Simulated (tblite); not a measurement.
## Molecular dynamics of C4H5AlS

System: C4H5AlS.
Method: GFN2-xTB Langevin dynamics, gas phase (tblite 0.8.0).

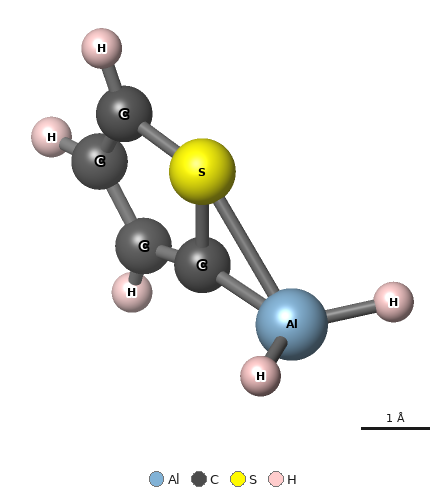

Figure 1. The input geometry (ball-and-stick view, seen at a tilt). Sticks mark near contacts. Bond lengths as drawn: Al–C 1.95 Å, Al–H 1.55 Å, Al–S 2.62 Å, C–C 1.36 to 1.41 Å, C–H 1.07 to 1.08 Å and C–S 1.72 to 1.78 Å.

## The input
```
{"job": {"kind": "md", "xc": "GFN2-xTB", "basis": "xTB", "temperature": 300, "steps": 2000, "every": 50}, "charge": 0, "multiplicity": 1}
Al     2.436519     0.253295    -0.201607
C      0.610704    -0.254002     0.257579
C     -0.472252    -0.878164     0.818192
C     -1.724868    -0.417265     0.361326
C     -1.622811     0.572008    -0.562151
S      0.018815     0.968313    -0.899522
H      3.075496     1.499227     0.457343
H      3.123300    -0.366008    -1.441707
H     -0.367845    -1.661819     1.549940
H     -2.665744    -0.810243     0.705877
H     -2.405890     1.097330    -1.071232
```

The first line tells a small driver script what to run in tblite; the rest is the geometry in Å.

Machine: 1 CPU thread, shared host.

Command:
```bash
OMP_NUM_THREADS=1 python <driver script> task.json out
```

## Output
```
t/fs     T/K      E/eV
    0.0   263.2   -418.75648
   25.0   166.2   -418.51157
   50.0   149.3   -418.52619
   75.0   184.2   -418.59798
  100.0   183.4   -418.59583
  125.0   234.9   -418.61593
  150.0   195.8   -418.47930
  175.0   256.8   -418.47031
  200.0   266.2   -418.50250
  225.0   244.0   -418.42546
  250.0   266.8   -418.43278
  275.0   260.6   -418.49429
  300.0   303.7   -418.39663
  325.0   485.8   -418.44525
  350.0   444.2   -418.50463
  375.0   334.4   -418.35157
  400.0   405.2   -418.43021
  425.0   273.2   -418.42250
  450.0   258.8   -418.40139
  475.0   262.6   -418.41716
  500.0   193.4   -418.34028
  525.0   333.8   -418.52558
  550.0   219.8   -418.41267
  575.0   239.8   -418.46109
  600.0   307.2   -418.44492
  625.0   329.0   -418.28953
  650.0   469.1   -418.36960
  675.0   444.7   -418.34373
  700.0   270.3   -418.27557
  725.0   353.3   -418.30853
  750.0   379.9   -418.36319
  775.0   341.0   -418.41181
  800.0   399.8   -418.43232
  825.0   315.3   -418.24068
  850.0   559.1   -418.41456
  875.0   465.3   -418.48653
  900.0   296.3   -418.26353
  925.0   302.7   -418.38466
  950.0   321.0   -418.48629
  975.0   361.9   -418.50613
 1000.0   274.0   -418.45797
```

## Trajectory as extended XYZ (Å, eV, eV/Å), 19 of the 41 frames kept, from step=0 to step=40
```
11
Properties=species:S:1:pos:R:3:forces:R:3 step=0 time_fs=0.0 energy=-418.75648 temperature=263.2
Al    2.4365    0.2533   -0.2016   -0.0007   0.0062  -0.0006
C     0.6107   -0.2540    0.2576   -0.0009   0.0005  -0.0015
C    -0.4723   -0.8782    0.8182   -0.0015  -0.0004  -0.0084
C    -1.7249   -0.4173    0.3613    0.0008  -0.0024  -0.0091
C    -1.6228    0.5720   -0.5622    0.0017  -0.0027  -0.0031
S     0.0188    0.9683   -0.8995    0.0000   0.0005   0.0062
H     3.0755    1.4992    0.4573   -0.0009  -0.0050  -0.0005
H     3.1233   -0.3660   -1.4417    0.0001  -0.0003   0.0011
H    -0.3678   -1.6618    1.5499    0.0031   0.0007   0.0071
H    -2.6657   -0.8102    0.7059   -0.0033   0.0028   0.0065
H    -2.4059    1.0973   -1.0712    0.0014   0.0002   0.0023
11
Properties=species:S:1:pos:R:3:forces:R:3 step=2 time_fs=50.0 energy=-418.52619 temperature=149.3
Al    2.3541    0.1776   -0.1485    0.6490   0.2699   0.0470
C     0.5238   -0.3846    0.1850   -0.1815   0.2086   0.1031
C    -0.5712   -0.8935    0.8305    0.3617  -1.2396   0.1832
C    -1.8364   -0.3552    0.5053    1.1517   0.3084  -0.4842
C    -1.6824    0.6617   -0.3892    0.1256  -0.2449  -0.1961
S    -0.0248    0.9004   -0.9229   -0.9882  -0.0244   0.5335
H     2.9952    1.6330    0.3097   -0.4142  -0.7632  -0.2571
H     3.1555   -0.7776   -1.1015   -0.0477   0.3166   0.1107
H    -0.4343   -1.8223    1.3977   -0.2170   0.6265   0.1158
H    -2.7366   -0.7596    0.9187   -0.2395   0.2511  -0.0461
H    -2.4492    1.2214   -0.8678   -0.2000   0.2911  -0.1099
11
Properties=species:S:1:pos:R:3:forces:R:3 step=4 time_fs=100.0 energy=-418.59583 temperature=183.4
Al    2.3148   -0.1294   -0.0865   -0.5672  -0.0623   0.2277
C     0.4400   -0.5076    0.2313   -0.1065   0.7005  -0.1878
C    -0.6825   -0.8548    0.9132   -0.6024  -0.7660   0.1968
C    -1.9070   -0.2660    0.5036    0.9658   0.0280  -0.3977
C    -1.6714    0.6473   -0.4668   -0.9297   0.5322  -0.4760
S    -0.0319    0.8190   -0.9114    0.2682  -0.3635   0.0445
H     2.8301    1.0667    0.6377    0.3731   0.6034   0.3845
H     3.1455   -0.6902   -1.1887    0.3515  -0.3790  -0.5801
H    -0.6427   -1.6347    1.6491   -0.0355  -0.1521   0.2322
H    -2.8997   -0.5281    0.7910   -0.1177  -0.1101   0.4274
H    -2.4407    1.2111   -0.9863    0.4004  -0.0311   0.1286
11
Properties=species:S:1:pos:R:3:forces:R:3 step=7 time_fs=175.0 energy=-418.47031 temperature=256.8
Al    2.2853   -0.5750   -0.0640   -0.4355   0.7493   0.8700
C     0.3758   -0.5417    0.2834   -0.5220   0.2162   0.0819
C    -0.8351   -0.9176    0.8067    0.1461  -0.7767  -0.2279
C    -1.9752   -0.2997    0.2929   -0.6939  -0.5885   0.4885
C    -1.6545    0.6733   -0.5597    0.0766   0.3789  -0.5164
S    -0.0049    0.7842   -0.8196    1.7632   0.5700  -0.5582
H     3.1364    0.4378    0.7003    0.1495   0.1137   0.2069
H     2.9362   -1.1471   -1.2420    0.3963  -0.6714  -1.0170
H    -0.9308   -1.7563    1.4307    0.0444  -0.8082   0.8825
H    -2.9953   -0.6035    0.4542    0.0587   0.0298   0.3926
H    -2.2474    1.3059   -1.1317   -0.9833   0.7870  -0.6030
11
Properties=species:S:1:pos:R:3:forces:R:3 step=9 time_fs=225.0 energy=-418.42546 temperature=244.0
Al    2.1859   -0.8223   -0.2068    0.0004  -0.4653  -0.2337
C     0.3022   -0.5194    0.2765    0.4344  -1.0815   0.8230
C    -0.8689   -1.0923    0.7368    0.0221   0.6078  -0.1752
C    -2.0043   -0.3793    0.3040   -1.3753  -1.0108  -0.0518
C    -1.7433    0.6924   -0.4729   -1.0670   1.3176  -1.0105
S    -0.0505    0.8305   -0.7100   -0.0423   1.3454  -0.7139
H     3.4916   -0.2695    0.5212   -0.4052  -0.0933  -0.2972
H     2.2230   -1.6656   -1.5863    0.2458   0.4256   0.4814
H    -0.9176   -1.9339    1.4017    0.0733  -0.0910  -0.0469
H    -3.0313   -0.7702    0.3938    0.6424   0.3961   0.3864
H    -2.4908    1.4248   -0.9516    1.4713  -1.3508   0.8385
11
Properties=species:S:1:pos:R:3:forces:R:3 step=11 time_fs=275.0 energy=-418.49429 temperature=260.6
Al    2.1443   -1.0431   -0.3539   -0.1442  -0.1605   0.0319
C     0.3148   -0.6677    0.2107    0.8128   0.9311  -0.5775
C    -0.8315   -1.0867    0.7847   -1.1578  -0.5452  -0.4851
C    -1.9931   -0.4079    0.3804   -0.5617   1.1707  -0.8239
C    -1.7374    0.6357   -0.5207   -0.2805  -1.5562   1.9483
S    -0.0701    0.8050   -0.7391    0.8648  -0.1759  -0.4995
H     3.0565   -0.0123    0.2910    0.4540   0.1234  -0.0820
H     2.6172   -2.1247   -1.4090   -0.1077   0.3006   0.2156
H    -0.8377   -2.0035    1.3234   -0.1868  -0.3248   0.5592
H    -3.0094   -0.6524    0.6969    0.5055   0.0553  -0.0893
H    -2.4282    1.3430   -0.9053   -0.1985   0.1816  -0.1976
11
Properties=species:S:1:pos:R:3:forces:R:3 step=13 time_fs=325.0 energy=-418.44525 temperature=485.8
Al    2.1924   -1.2268   -0.2494    0.3241   0.4701   0.9444
C     0.3666   -0.8678    0.3060   -2.2220   0.2641  -0.7757
C    -0.9330   -1.1704    0.7534    1.6558  -1.1603   0.9527
C    -1.9671   -0.2949    0.3860    0.8918  -0.0615   0.5398
C    -1.5235    0.7214   -0.3829    0.0298  -0.0463  -0.6029
S     0.1073    0.5367   -0.8707    0.6414  -0.3619   0.8853
H     3.3791   -0.4360    0.5109   -0.4353  -0.2784  -0.4495
H     2.4811   -2.1543   -1.4000    0.1665  -0.2143  -0.4491
H    -1.0691   -2.0445    1.4646    0.0718   1.2195  -0.9539
H    -2.9102   -0.3408    0.8535   -0.8724  -0.0612   0.0752
H    -2.0685    1.5450   -0.7762   -0.2514   0.2302  -0.1664
11
Properties=species:S:1:pos:R:3:forces:R:3 step=16 time_fs=400.0 energy=-418.43021 temperature=405.2
Al    2.1415   -1.3726   -0.2284    1.1489  -0.0322   0.2674
C     0.2993   -1.2152    0.2515    0.7450  -0.5359  -0.3948
C    -0.8133   -1.1773    0.9883   -2.3653  -1.0168   0.8890
C    -1.7466   -0.1937    0.5502   -0.4686  -0.5688   1.5932
C    -1.3095    0.5961   -0.4271   -0.3425   0.7855  -1.0338
S     0.1667    0.0156   -0.9818    1.8106   0.6550  -1.2590
H     3.3418   -0.8538    0.6771   -0.3890  -0.1023  -0.2528
H     2.4278   -1.8043   -1.6667    0.0689  -0.0688  -0.2180
H    -1.1233   -2.0215    1.6567    0.4955   1.2001  -0.3114
H    -2.6715   -0.0275    1.0400   -0.6610  -0.0123   0.3358
H    -1.7606    1.4128   -0.9781   -0.0424  -0.3035   0.3844
11
Properties=species:S:1:pos:R:3:forces:R:3 step=18 time_fs=450.0 energy=-418.40139 temperature=258.8
Al    2.2288   -1.4794   -0.2213    0.8822  -0.2843  -0.3078
C     0.4076   -1.3259    0.2941    1.0527  -0.2080  -1.4491
C    -0.7135   -1.3781    0.9790   -2.2015   1.3361   0.8328
C    -1.6587   -0.3650    0.6864   -1.2176   0.4381   0.4879
C    -1.3620    0.4104   -0.3847    1.1505  -1.3694   1.0112
S     0.2071   -0.0773   -0.9433    0.2727   0.8351  -0.9124
H     3.2693   -0.8858    0.7515    0.1114   0.0405  -0.1125
H     2.5802   -1.9987   -1.6557    0.0202   0.1166   0.1839
H    -0.9387   -2.0354    1.7385   -0.1150  -1.3451   1.4931
H    -2.5321   -0.1438    1.3258    0.4421  -0.4745  -0.5702
H    -1.9185    1.2017   -0.7620   -0.3977   0.9149  -0.6569
11
Properties=species:S:1:pos:R:3:forces:R:3 step=20 time_fs=500.0 energy=-418.34028 temperature=193.4
Al    2.4443   -1.4662   -0.2241   -0.8192  -0.5355  -0.6357
C     0.5641   -1.3803    0.3168   -0.3814  -1.1345   0.3834
C    -0.6044   -1.5598    1.0221   -0.0970   1.8029  -0.8916
C    -1.6208   -0.6311    0.6489    0.9445   0.2578  -0.9189
C    -1.3592    0.2094   -0.3918    1.8052  -0.8470   0.2279
S     0.2773   -0.2381   -0.9440   -0.3848   1.3498  -0.6931
H     3.3748   -0.7318    0.6435    0.8213   0.5144   0.5253
H     2.8344   -2.0028   -1.6408    0.0059   0.0551   0.1757
H    -0.7516   -2.1026    1.9036    0.1286  -0.9378   0.7523
H    -2.5178   -0.5984    1.1529   -1.7138   0.0513   0.9741
H    -1.7478    1.1307   -0.7920   -0.3092  -0.5766   0.1007
11
Properties=species:S:1:pos:R:3:forces:R:3 step=22 time_fs=550.0 energy=-418.41267 temperature=219.8
Al    2.4886   -1.4884   -0.1731    1.0931   0.0951   0.9126
C     0.6262   -1.6422    0.2263   -0.8175   0.5751   0.6322
C    -0.4824   -1.7135    1.0361    0.4628  -0.7553   0.1521
C    -1.5560   -0.8526    0.6577   -0.6378  -1.4858   2.0036
C    -1.2383    0.0214   -0.2918    0.3565   1.6707  -0.8541
S     0.3979   -0.2310   -0.8501   -0.3936   0.1064  -0.3624
H     3.6066   -0.9166    0.8255   -0.4762  -0.0888  -0.3315
H     2.9231   -1.8575   -1.5491    0.1781  -0.1101  -0.7500
H    -0.4182   -2.3953    1.9152   -0.6500   0.5142  -0.9528
H    -2.5281   -1.0059    1.1596    0.6047   0.5450  -0.4489
H    -1.7552    0.9469   -0.6003    0.2796  -1.0665  -0.0007
11
Properties=species:S:1:pos:R:3:forces:R:3 step=24 time_fs=600.0 energy=-418.44492 temperature=307.2
Al    2.6357   -1.5216   -0.1655    0.0570  -0.3593  -0.3744
C     0.7602   -1.5546    0.4124    0.3031   0.5988  -1.2294
C    -0.4738   -1.8111    0.8796   -0.9479  -1.3083   1.9273
C    -1.5798   -0.9408    0.5906    2.2791  -0.4144  -0.4081
C    -1.1087    0.0145   -0.2596   -0.4266  -0.1705   0.2847
S     0.5653   -0.1387   -0.7533   -0.7930  -0.0914   0.8239
H     3.5620   -0.4381    0.4514   -0.0292  -0.0596  -0.0633
H     3.1590   -2.3904   -1.4293   -0.2332   0.3953   0.5259
H    -0.5595   -2.6432    1.6155   -0.1627   0.5998  -0.6003
H    -2.5424   -1.0723    1.0485    0.0234   0.2502  -0.2574
H    -1.6997    0.8474   -0.5343   -0.0699   0.5593  -0.6289
11
Properties=species:S:1:pos:R:3:forces:R:3 step=27 time_fs=675.0 energy=-418.34373 temperature=444.7
Al    2.6679   -1.3155    0.0317    1.0508  -0.6956   0.3675
C     0.7816   -1.3765    0.2904   -2.2055   0.7284  -0.4295
C    -0.4860   -1.8028    0.5742   -1.7596  -0.6456   1.0674
C    -1.6354   -0.9968    0.1558    2.8736  -0.1008  -0.5267
C    -1.2372    0.1010   -0.5509    0.6341  -0.9119   0.1916
S     0.4865    0.1599   -0.6327    0.6699   0.2458  -0.2314
H     3.2428    0.0479    0.3068    0.2407   0.5346  -0.0918
H     3.7126   -2.4721   -0.2233   -0.3842   0.2453  -0.1695
H    -0.7193   -2.6963    1.2187    0.5002   0.8561  -0.8379
H    -2.6166   -1.3150    0.2658   -1.3080  -0.3369   0.3683
H    -1.7403    0.8177   -1.1637   -0.3121   0.0806   0.2920
11
Properties=species:S:1:pos:R:3:forces:R:3 step=29 time_fs=725.0 energy=-418.30853 temperature=353.3
Al    2.5811   -1.2058    0.1052    1.8767   0.1909  -0.2561
C     0.7210   -1.1268    0.3729   -2.4744   0.2931  -0.5731
C    -0.4930   -1.8148    0.4205    1.4491   3.0704  -1.0127
C    -1.5899   -1.1540   -0.1339   -1.0189  -0.4760   0.5226
C    -1.3286    0.0520   -0.6711    2.1812  -0.9732   0.5738
S     0.3884    0.4040   -0.5611   -0.5245  -0.4767   0.2311
H     3.4448    0.1193    0.0175   -0.3560  -0.1499   0.0933
H     3.4483   -2.4434   -0.2417   -0.2286  -0.0545   0.0314
H    -0.6227   -2.6724    0.9110   -0.1846  -3.1417   1.6997
H    -2.5941   -1.5686   -0.0061    0.3656   0.2119  -0.3353
H    -1.9785    0.5812   -1.2541   -1.0856   1.5058  -0.9748
11
Properties=species:S:1:pos:R:3:forces:R:3 step=31 time_fs=775.0 energy=-418.41181 temperature=341.0
Al    2.5570   -1.1444    0.0719   -0.5798   1.5493   0.5585
C     0.5907   -0.9427    0.2774   -0.3855  -0.1399  -0.0663
C    -0.5752   -1.7298    0.2811    1.5073   0.0736   0.2636
C    -1.6125   -1.1037   -0.4248   -1.9383  -0.2517  -0.0243
C    -1.3764    0.1699   -0.8821    0.7250  -1.1657   0.5113
S     0.2478    0.6111   -0.5433    0.2816  -0.4167   0.1548
H     3.5470    0.0919    0.2773   -0.3646  -0.2954   0.0509
H     3.1861   -2.2941   -0.5654    0.4630  -1.1251  -0.5157
H    -0.5417   -2.7151    0.8415   -0.4391   1.3321  -1.0561
H    -2.6175   -1.5686   -0.5706    0.9493   0.3756   0.2118
H    -2.0027    0.8352   -1.4248   -0.2191   0.0639  -0.0886
11
Properties=species:S:1:pos:R:3:forces:R:3 step=33 time_fs=825.0 energy=-418.24068 temperature=315.3
Al    2.4282   -1.1232    0.0498    1.7222  -1.8600  -0.8588
C     0.5716   -0.8449    0.0065   -0.9039  -0.4370  -0.1476
C    -0.5655   -1.6430   -0.0909    0.6253   0.7022   0.2893
C    -1.6622   -0.9414   -0.5576    0.8778   1.2888  -0.9793
C    -1.3024    0.3236   -0.9879   -2.4275  -0.0677   0.3010
S     0.2627    0.7479   -0.7032    1.5302  -0.2031   0.6484
H     3.3596   -0.0773    0.5386    0.4566   0.6728   0.3370
H     3.2155   -2.4779   -0.7104   -0.6805   0.9990   0.5788
H    -0.6232   -2.6611    0.2235    0.1775  -0.2651   0.2100
H    -2.5918   -1.3549   -0.7689   -1.3471  -0.4799  -0.0215
H    -1.9802    1.1326   -1.2280   -0.0305  -0.3500  -0.3572
11
Properties=species:S:1:pos:R:3:forces:R:3 step=36 time_fs=900.0 energy=-418.26353 temperature=296.3
Al    2.4397   -1.1710    0.0333    0.0034  -1.0523   1.7783
C     0.5315   -0.9615   -0.3764    1.1878   0.1555  -0.5028
C    -0.6755   -1.5700   -0.4103   -1.3283   0.5095   0.0067
C    -1.7564   -0.6723   -0.7856    2.2043  -1.4761  -0.2809
C    -1.2495    0.5004   -1.2310   -1.3097  -0.2449   0.1550
S     0.3915    0.6430   -1.0606    1.7427   0.8372   0.3335
H     3.5651   -0.4675   -0.6349    0.4318   0.4625  -0.6319
H     2.9711   -1.9786    1.4338   -0.4712   0.4917  -0.9793
H    -0.6777   -2.6247   -0.2031   -0.7162  -0.0224   0.2763
H    -2.7313   -0.9840   -0.9711   -1.3006  -0.3525   0.1221
H    -1.8055    1.2978   -1.6324   -0.4440   0.6918  -0.2770
11
Properties=species:S:1:pos:R:3:forces:R:3 step=38 time_fs=950.0 energy=-418.48629 temperature=321.0
Al    2.3649   -1.0736    0.2264   -0.5575  -0.3215  -2.0829
C     0.4621   -1.0262   -0.4032    0.7040   0.6203   0.0781
C    -0.8171   -1.4993   -0.3169   -0.7152  -0.7078  -0.6772
C    -1.8031   -0.6427   -0.8830    0.4618   0.1755   0.2931
C    -1.2861    0.5264   -1.3680   -1.0548  -0.2925  -0.2170
S     0.3869    0.6072   -1.1884    1.0025  -0.4011   0.3998
H     3.5416   -1.2042   -0.8388   -0.3965   0.0044   0.1719
H     2.8746   -0.7759    1.5431    0.3276   0.3323   1.5735
H    -1.0605   -2.5576   -0.0885    0.2551   1.0017   0.2568
H    -2.8503   -0.8470   -0.8376   -0.2703  -0.1507  -0.1746
H    -1.8199    1.3031   -1.9108    0.2434  -0.2606   0.3785
11
Properties=species:S:1:pos:R:3:forces:R:3 step=40 time_fs=1000.0 energy=-418.45797 temperature=274.0
Al    2.2684   -0.9134    0.1419    0.2406   0.6577   0.0713
C     0.3677   -1.0968   -0.3328    0.2852   0.1208   0.5232
C    -0.9416   -1.4362   -0.0846   -0.1042   1.0567  -0.8541
C    -1.8518   -0.5598   -0.7297   -0.4753   0.0600   0.7785
C    -1.2698    0.4927   -1.3263    0.0719   0.5443  -0.5523
S     0.4519    0.4712   -1.2841   -0.4623  -1.0982   0.4415
H     3.3721   -1.6770   -0.6853   -0.2061   0.1575   0.2372
H     2.7479    0.3806    1.0961   -0.2765  -0.8248  -0.5102
H    -1.3868   -2.1894    0.5235    0.5563  -0.6286   0.1818
H    -2.9287   -0.5851   -0.5957    0.2245  -0.2811  -0.1664
H    -1.8059    1.2705   -1.8277    0.1458   0.2357  -0.1504
```

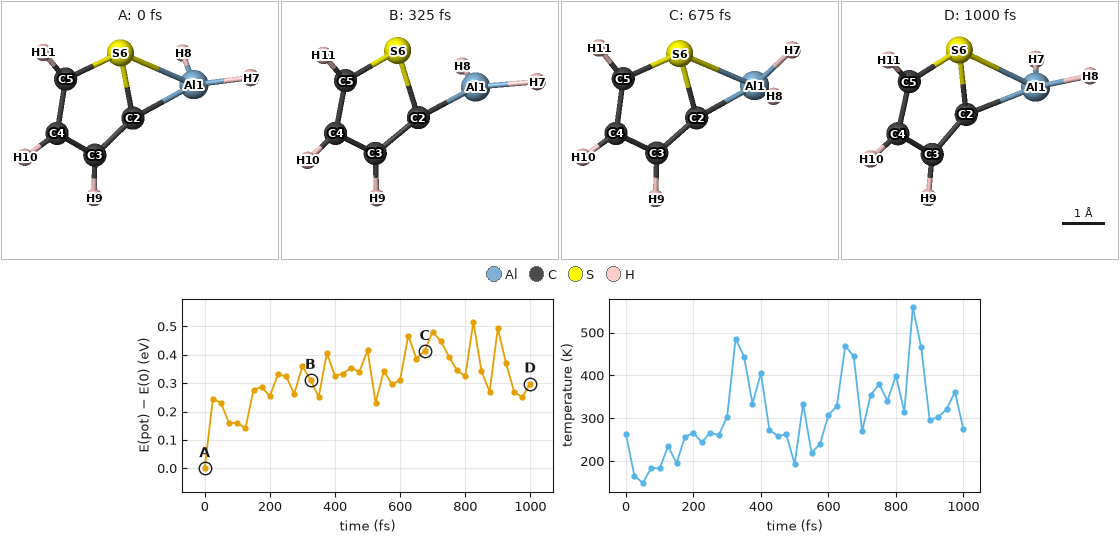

Figure 2. Frames of the molecular dynamics (ball-and-stick, seen at a tilt) above the curves, on which the letters mark them. The trajectory kept here has 41 frames over 1000 fs. The temperature starts at 263 K, ranges from 149 to 559 K and averages 342 K over the second half. The potential energy ends 0.299 eV above its first value. After an unweighted best fit of the last frame on the first, the root-mean-square displacement is 1.16 Å, and H8 has moved furthest (2.84 Å).

## Summary

| quantity | value |
| --- | --- |
| outcome | finished |
| mean temperature over the second half | 342 K |
| trajectory | 41 frames kept, 1000 fs |
| wall time | 34 s |
| peak memory | 0.18 GiB |

Hardware: one thread of Intel Xeon at 2.5 GHz. The machine was shared with other jobs.
